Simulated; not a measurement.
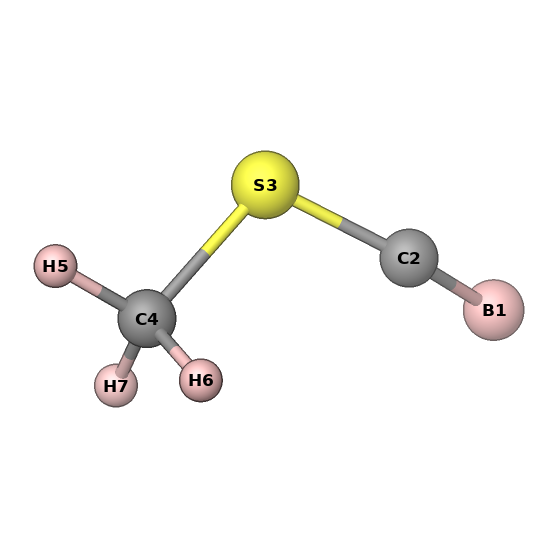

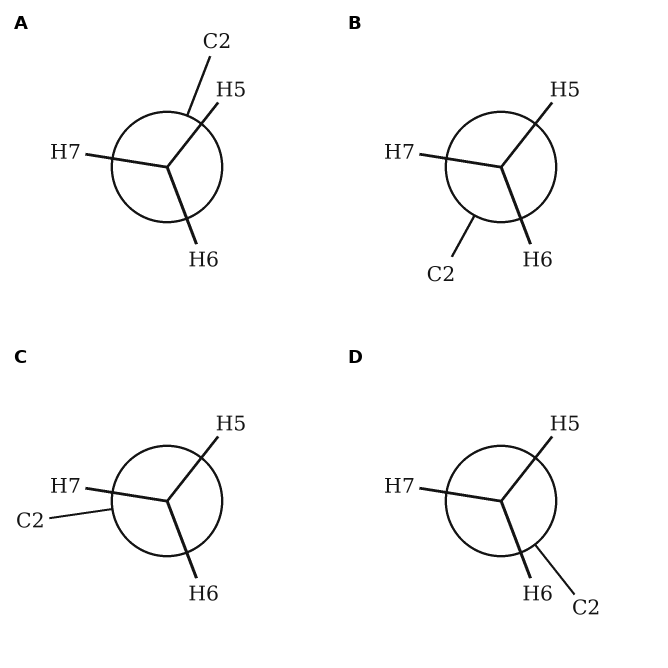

Depth is shown by fading: the farther an atom, the more it takes the colour of the background. Bonds that would overlap in a projection are set slightly apart. The geometry was computed by an optimisation with PBE0-D4/def2-TZVP. No frequency run is at hand to confirm it as a minimum.

### Which Newman projection shows the view along C4–S3, with C4 in front?

B. The torsion angle H5–C4–S3–C2 is 170°, antiperiplanar (anti).

Cost: the PBE0-D4/def2-TZVP run behind this (7 atoms in its input) took 18 s of wall time on 2 threads of Intel Xeon 6975P-C. The host was shared with other jobs. The program was a development build.
